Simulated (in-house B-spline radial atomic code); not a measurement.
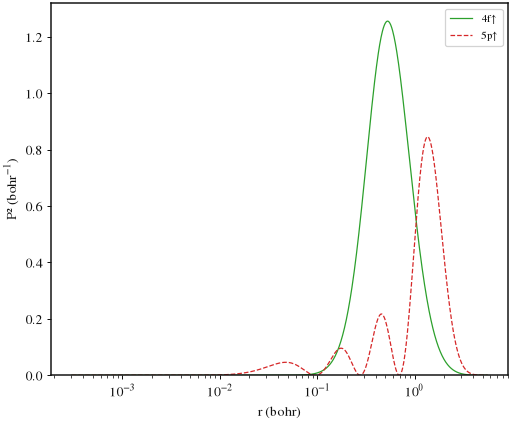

System: Dy²⁺ (Z = 66, 64 electrons), configuration [Xe] 4f10 (high spin). All numbers are computed, not measured: non-relativistic LDA (Slater, VWN5), spin-polarised, spherical fractional occupations, point nucleus, basis-set limit (an in-house B-spline radial code).

The plot shows the radial probability densities P² of 4f up and 5p up.

> Describe it and give its main numbers.

4f up: outer maximum at 0.527 bohr, ⟨r⟩ = 0.812 bohr, 0 nodes, eigenvalue −22.0 eV; 5p up: outer maximum at 1.36 bohr, ⟨r⟩ = 1.57 bohr, 3 nodes, eigenvalue −38.6 eV.

Run time: the calculation behind this took 0.27 s of wall time on one thread (processor not recorded).
